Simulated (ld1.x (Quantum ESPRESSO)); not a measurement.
# Pseudopotential generation for Ti: PAW, PBE

Do these settings give a usable potential? It is generated, then checked for transferability, scattering, ghosts and hardness.

Program: ld1.x (Quantum ESPRESSO) 7.5. Reference atom: PBE, scalar-relativistic, spherical and spin-unpolarised. All values are calculated.

## Step 1: The design

Typed settings, in words:

```
element                 : titanium (Ti, Z = 22)
type                    : PAW
frozen core             : [Ne]
valence charge          : 12
reference configuration : 3s2 3p6 3d2 4s0 4p0 (charge +2)
partial waves           : 3s (bound): rcut 1.30, rcutus 1.50 bohr; 4s (bound, empty): rcut 1.30, rcutus 1.50 bohr; 3p (bound): rcut 1.70, rcutus 2.25 bohr; 4p (bound, empty): rcut 1.70, rcutus 2.25 bohr; 3d (bound): rcut 1.80, rcutus 2.10 bohr; 3d channel at 0.1 Ry: rcut 1.80, rcutus 2.10 bohr
local potential         : all-electron potential smoothed inside 1.95 bohr (lloc = -1)
core correction         : Bessel-smoothed model core, default radius (core density twice the valence density)
augmentation charge     : BG, radius 1.20 bohr
```

The nodes and maxima of the atom's own shells, from an earlier all-electron run, set the scale for the radii.

All-electron outer shells of the reference configuration (PBE, scalar-relativistic, ld1.x):

| shell | level (eV) | outermost node (bohr) | outermost maximum (bohr) |
| --- | --- | --- | --- |
| 2p | -460.19 | – | 0.22 |
| 3s | -78.55 | 0.40 | 0.87 |
| 3p | -54.77 | 0.37 | 0.90 |
| 3d | -19.68 | – | 0.97 |
| 4s | -16.90 | 1.23 | 2.61 |
| 4p | -12.41 | 1.35 | 3.03 |
| 4f | -3.88 | – | 6.26 |

## Step 2: Generation

Input file Ti.in:

```
 &input
   title='Ti', zed=22., rel=1, dft='PBE', iswitch=3,
   config='[Ar] 3d2 4s0 4p0',
   nld=3, rlderiv=2.45, eminld=-8.0, emaxld=5.0, deld=0.04
 /
 &inputp
   pseudotype=3, lpaw=.true., tm=.true., lloc=-1, rcloc=1.95,
   nlcc=.true., new_core_ps=.true.,
   which_augfun='BG', rmatch_augfun=1.20,
   file_pseudopw='Ti.UPF', file_wfcaegen='ae.wfc', file_wfcncgen='nc.wfc', file_beta='beta', file_chi='chi', file_wfcusgen='us.wfc'
 /
6
3S  1  0   2.00   0.00  1.30  1.50  0.0
4S  2  0   0.00   0.00  1.30  1.50  0.0
3P  2  1   6.00   0.00  1.70  2.25  0.0
4P  3  1   0.00   0.00  1.70  2.25  0.0
3D  3  2   2.00   0.00  1.80  2.10  0.0
3D  3  2   0.00   0.10  1.80  2.10  0.0
 &test
   configts(1)='3s2 3p6 3d2 4s0 4p0'
 /
```

On the command line:

```console
$ ld1.x < Ti.in > Ti.out
```

What the program wrote to Ti.out (without the banner and most projector matrices):

```text
     Program LD1 v.7.5
     --------------------------- All-electron run ----------------------------

     Ti
     scalar relativistic calculation

     atomic number is 22.00
     dft =PBE   lsd =0 sic =0 latt =0  beta=0.20 tr2=1.0E-14
     Exchange-correlation= PBE
                           (   1   4   3   4   0   0   0)
     mesh =1177 r(mesh) = 100.37945 a.u. xmin = -7.00 dx = 0.01250
     1 Ry =  13.60569312 eV, c = 137.03599908

     n l     nl                  e(Ry)          e(Ha)          e(eV)
     1 0     1S 1( 2.00)      -359.0503      -179.5252     -4885.1288
     2 0     2S 1( 2.00)       -40.6324       -20.3162      -552.8322
     2 1     2P 1( 6.00)       -33.8230       -16.9115      -460.1847
     3 0     3S 1( 2.00)        -5.7733        -2.8866       -78.5497
     3 1     3P 1( 6.00)        -4.0252        -2.0126       -54.7650
     3 2     3D 1( 2.00)        -1.4465        -0.7232       -19.6804
     4 0     4S 1( 0.00)        -1.2419        -0.6209       -16.8964
     4 1     4P 1( 0.00)        -0.9122        -0.4561       -12.4116

     final scf error:  1.2E-15 reached in  22 iterations

     Etot =   -1705.593615 Ry,    -852.796807 Ha,  -23205.783316 eV

     Ekin =    1720.006996 Ry,     860.003498 Ha,   23401.887362 eV
     Encl =   -4031.668502 Ry,   -2015.834251 Ha,  -54853.644408 eV
     Eh   =     689.254434 Ry,     344.627217 Ha,    9377.784313 eV
     Exc  =     -83.186543 Ry,     -41.593272 Ha,   -1131.810582 eV

     normalization and overlap integrals

     s(1S/1S) =  1.000000  <r> =   0.0696  <r2> =    0.0065  r(max) =   0.0455
     s(2S/2S) =  1.000000  <r> =   0.3249  <r2> =    0.1248  r(max) =   0.2682
     s(2P/2P) =  1.000000  <r> =   0.2899  <r2> =    0.1037  r(max) =   0.2196
     s(3S/3S) =  1.000000  <r> =   1.0067  <r2> =    1.1685  r(max) =   0.8685
     s(3P/3P) =  1.000000  <r> =   1.0832  <r2> =    1.3802  r(max) =   0.9016
     s(3D/3D) =  1.000000  <r> =   1.4337  <r2> =    2.6256  r(max) =   0.9719
     s(4S/4S) =  1.000000  <r> =   2.9291  <r2> =    9.6862  r(max) =   2.6090
     s(4P/4P) =  1.000000  <r> =   3.4444  <r2> =   13.4349  r(max) =   3.0312

     ------------------------ End of All-electron run ------------------------

     --------------------- Generating PAW atomic setup --------------------

      Generating local potential from pseudized AE potential:
      Matching radius rcloc =   1.9500

      Local pseudo, rcloc= 1.933 Estimated cut-off energy=     6.19 Ry

      Computing core charge for nlcc:

       r > 0.52 : true rho core
      Core charge pseudized with two Bessel functions
      Integrated core pseudo-charge :   6.26
      Wfc-us  3S rcutus= 1.505  Estimated cut-off energy=    23.30 Ry
      Wfc-us  4S rcutus= 1.505  Estimated cut-off energy=    46.46 Ry
      Wfc-us  3P rcutus= 2.246  Estimated cut-off energy=    17.36 Ry
      Wfc-us  4P rcutus= 2.246  Estimated cut-off energy=    13.57 Ry
      Wfc-us  3D rcutus= 2.083  Estimated cut-off energy=    26.87 Ry
      Wfc-us  3D rcutus= 2.083  Estimated cut-off energy=    48.75 Ry

     Required augmentation: BG   radius:    1.200000
     Message from routine us2paw:
     WARNING: using Bloechl style augmentation functions is not a good idea, as analytical overlap are not implemented in pwscf: use BESSEL or GAUSS instead.
     Message from routine us2paw:
     WARNING: using Bloechl style augmentation functions is not a good idea, as analytical overlap are not implemented in pwscf: use BESSEL or GAUSS instead.
     Message from routine us2paw:
     WARNING: using Bloechl style augmentation functions is not a good idea, as analytical overlap are not implemented in pwscf: use BESSEL or GAUSS instead.
     Message from routine us2paw:
     WARNING: using Bloechl style augmentation functions is not a good idea, as analytical overlap are not implemented in pwscf: use BESSEL or GAUSS instead.
     [... 1 repeated line left out ...]
     WARNING: using Bloechl style augmentation functions is not a good idea, as analytical overlap are not implemented in pwscf: use BESSEL or GAUSS instead.
     [... 1 repeated line left out ...]
     WARNING: using Bloechl style augmentation functions is not a good idea, as analytical overlap are not implemented in pwscf: use BESSEL or GAUSS instead.
     [... 1 repeated line left out ...]
     WARNING: using Bloechl style augmentation functions is not a good idea, as analytical overlap are not implemented in pwscf: use BESSEL or GAUSS instead.
     [... 1 repeated line left out ...]
     WARNING: using Bloechl style augmentation functions is not a good idea, as analytical overlap are not implemented in pwscf: use BESSEL or GAUSS instead.
     [... 1 repeated line left out ...]
     WARNING: using Bloechl style augmentation functions is not a good idea, as analytical overlap are not implemented in pwscf: use BESSEL or GAUSS instead.
     [... 1 repeated line left out ...]
     WARNING: using Bloechl style augmentation functions is not a good idea, as analytical overlap are not implemented in pwscf: use BESSEL or GAUSS instead.
     [... 1 repeated line left out ...]
     WARNING: using Bloechl style augmentation functions is not a good idea, as analytical overlap are not implemented in pwscf: use BESSEL or GAUSS instead.
     [... 1 repeated line left out ...]
     WARNING: using Bloechl style augmentation functions is not a good idea, as analytical overlap are not implemented in pwscf: use BESSEL or GAUSS instead.
     [... 1 repeated line left out ...]
     WARNING: using Bloechl style augmentation functions is not a good idea, as analytical overlap are not implemented in pwscf: use BESSEL or GAUSS instead.
     [... 1 repeated line left out ...]
     WARNING: using Bloechl style augmentation functions is not a good idea, as analytical overlap are not implemented in pwscf: use BESSEL or GAUSS instead.
     [... 1 repeated line left out ...]
     WARNING: using Bloechl style augmentation functions is not a good idea, as analytical overlap are not implemented in pwscf: use BESSEL or GAUSS instead.
     [... 1 repeated line left out ...]
     WARNING: using Bloechl style augmentation functions is not a good idea, as analytical overlap are not implemented in pwscf: use BESSEL or GAUSS instead.
     [... 1 repeated line left out ...]
     WARNING: using Bloechl style augmentation functions is not a good idea, as analytical overlap are not implemented in pwscf: use BESSEL or GAUSS instead.
     [... 1 repeated line left out ...]
     WARNING: using Bloechl style augmentation functions is not a good idea, as analytical overlap are not implemented in pwscf: use BESSEL or GAUSS instead.
     [... 1 repeated line left out ...]
     WARNING: using Bloechl style augmentation functions is not a good idea, as analytical overlap are not implemented in pwscf: use BESSEL or GAUSS instead.
     [... 1 repeated line left out ...]
     WARNING: using Bloechl style augmentation functions is not a good idea, as analytical overlap are not implemented in pwscf: use BESSEL or GAUSS instead.
     [... 1 repeated line left out ...]
     WARNING: using Bloechl style augmentation functions is not a good idea, as analytical overlap are not implemented in pwscf: use BESSEL or GAUSS instead.
     [... 1 repeated line left out ...]
     WARNING: using Bloechl style augmentation functions is not a good idea, as analytical overlap are not implemented in pwscf: use BESSEL or GAUSS instead.
     [... 1 repeated line left out ...]
     WARNING: using Bloechl style augmentation functions is not a good idea, as analytical overlap are not implemented in pwscf: use BESSEL or GAUSS instead.
     [... 1 repeated line left out ...]
     WARNING: using Bloechl style augmentation functions is not a good idea, as analytical overlap are not implemented in pwscf: use BESSEL or GAUSS instead.
     [... 1 repeated line left out ...]
     WARNING: using Bloechl style augmentation functions is not a good idea, as analytical overlap are not implemented in pwscf: use BESSEL or GAUSS instead.
     [... 1 repeated line left out ...]
     WARNING: using Bloechl style augmentation functions is not a good idea, as analytical overlap are not implemented in pwscf: use BESSEL or GAUSS instead.
     Gaussians generated with zeta:    21.487088

     Estimated PAW energy = -181.673686 Ryd

     The PAW screened D coefficients
     1.27419     0.82773     0.00000     0.00000     0.00000     0.00000
     0.82773     0.28129     0.00000     0.00000     0.00000     0.00000
     0.00000     0.00000    -3.12534    -0.62014     0.00000     0.00000
     0.00000     0.00000    -0.62014     0.07556     0.00000     0.00000
     0.00000     0.00000     0.00000     0.00000    -1.33344    -0.83046
     0.00000     0.00000     0.00000     0.00000    -0.83046    -2.51403

     The PAW descreened D coefficients (US)
    -4.52753    -2.48682     0.00000     0.00000     0.00000     0.00000
    -2.48682    -1.41330     0.00000     0.00000     0.00000     0.00000
     0.00000     0.00000    12.85361     4.67025     0.00000     0.00000
     0.00000     0.00000     4.67025     1.00698     0.00000     0.00000
     0.00000     0.00000     0.00000     0.00000     9.39925     0.85749
     0.00000     0.00000     0.00000     0.00000     0.85749    -7.91501

     ------------------- End of pseudopotential generation -------------------

     [... the all-electron block is printed once more ...]


     Computing logarithmic derivative in   2.43568
     Computing logarithmic derivative in   2.43568
     Computing the partial wave expansion
     R is outside the sphere for l=    0 j= 0.00
     R is outside the sphere for l=    0 j= 0.00
     R is outside the sphere for l=    1 j= 0.00
     R is outside the sphere for l=    1 j= 0.00
     R is outside the sphere for l=    2 j= 0.00
     R is outside the sphere for l=    2 j= 0.00

     ---------------------- Testing the pseudopotential ----------------------

     Ti
     scalar relativistic calculation

     atomic number is 22.00   valence charge is 12.00
     dft = SLA  PW   PBX  PBC   lsd =0 sic =0 latt =0  beta=0.20 tr2=1.0E-14
     mesh =1177 r(mesh) = 100.37945 xmin = -7.00 dx = 0.01250

     n l     nl             e AE (Ry)        e PS (Ry)    De AE-PS (Ry)
     1 0     3S   1( 2.00)       -5.77330       -5.77330       -0.00000
     2 1     3P   1( 6.00)       -4.02515       -4.02515       -0.00000
     3 2     3D   1( 2.00)       -1.44648       -1.44648        0.00000
     2 0     4S   1( 0.00)       -1.24186       -1.24186       -0.00000
     3 1     4P   1( 0.00)       -0.91224       -0.91224       -0.00000

     eps = 4.5E-16  iter =  6

     Etot =   -1705.593615 Ry,    -852.796807 Ha,  -23205.783316 eV
     Etotps =  -181.673683 Ry,     -90.836841 Ha,   -2471.796379 eV

     Ekin =     135.275214 Ry,      67.637607 Ha,    1840.513043 eV
     Encl =    -314.069911 Ry,    -157.034956 Ha,   -4273.138828 eV
     Ehrt =      80.307560 Ry,      40.153780 Ha,    1092.640016 eV
     Ecxc =     -83.186545 Ry,     -41.593273 Ha,   -1131.810610 eV
     (Ecc =     -24.069482 Ry,     -12.034741 Ha,    -327.481984 eV)

     ---------------------- End of pseudopotential test ----------------------
```

Run time: 7.3 s. Hardware: 1 thread of Intel Xeon Platinum 8488C, shared host. (Generation and the later configuration tests together.)

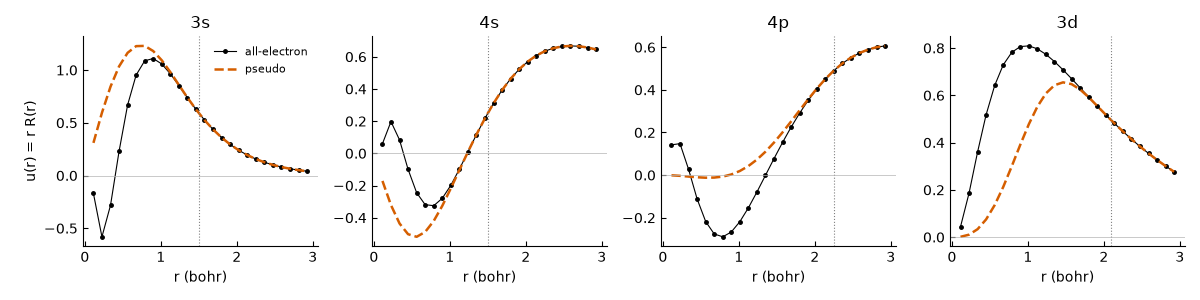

Bound waves of the atom and their pseudo partners (3s, 4s, 4p, 3d), with the matching radii dotted. The curves join 26 sampled radii, too few to resolve the innermost nodes.

[end of part 1 of 2]
